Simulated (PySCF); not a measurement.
## GeClF: polarizability calculation

GeClF, SMILES [F][Ge][Cl], computed with BP86/ANO-RCC-VTZP, RKS, sfX2C (PySCF 2.14.0).

The run did not end well. The geometry comes from this level: PBE0-D4/def2-TZVP.

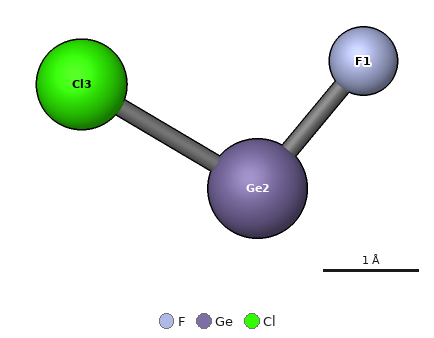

*The structure (ball-and-stick view, seen at a tilt; atoms are numbered from 1 in the order of the input). Sticks mark near contacts.*

**What the run reported**

```csv
quantity,value
outcome,stopped at the time limit
basis functions,107
hardware,"1 thread of Intel Xeon @ 2.50GHz (Skylake/Cascade Lake), 189 GiB of memory available, shared host"
wall time,2.2 min
peak memory,0.61 GiB
```

**What went wrong**

The run was cut off by its time limit, so the output is incomplete.

**Input (job.py)**
```python
# [F][Ge][Cl]
import numpy
from pyscf import gto, dft
from pyscf.prop.polarizability import rks

mol = gto.Mole()
mol.atom = 'start.xyz'
mol.basis = 'ano-rcc-vtzp'
mol.verbose = 3
mol.max_memory = 1860
mol.charge = 0
mol.build()

calc0 = dft.RKS(mol)
calc0.xc = 'bp86'
calc0 = calc0.x2c()
calc0.conv_tol = 1e-10
calc0.grids.level = 4
calc0.kernel()
if not calc0.converged:
    calc0 = calc0.newton().run(calc0.mo_coeff, calc0.mo_occ)

energy = calc0.e_tot
print(f'total energy: {energy:.8f} hartree')
pol = rks.Polarizability(calc0)
alpha = pol.polarizability()
print('isotropic polarizability %.4f bohr^3' % (numpy.trace(alpha) / 3))
alpha_w = pol.polarizability_with_freq(freq=0.0774)
```

**File start.xyz**
```
3
ClFGe
F      0.110400     1.418700     0.206200
Ge    -0.762800     0.035600    -0.410300
Cl     0.641600    -1.519100     0.191000
```

Command:
```bash
OMP_NUM_THREADS=1 python job.py
```

**What the program printed**
```
converged SCF energy = -2660.89518883429
total energy: -2660.89518883 hartree
isotropic polarizability 43.6067 bohr^3
```
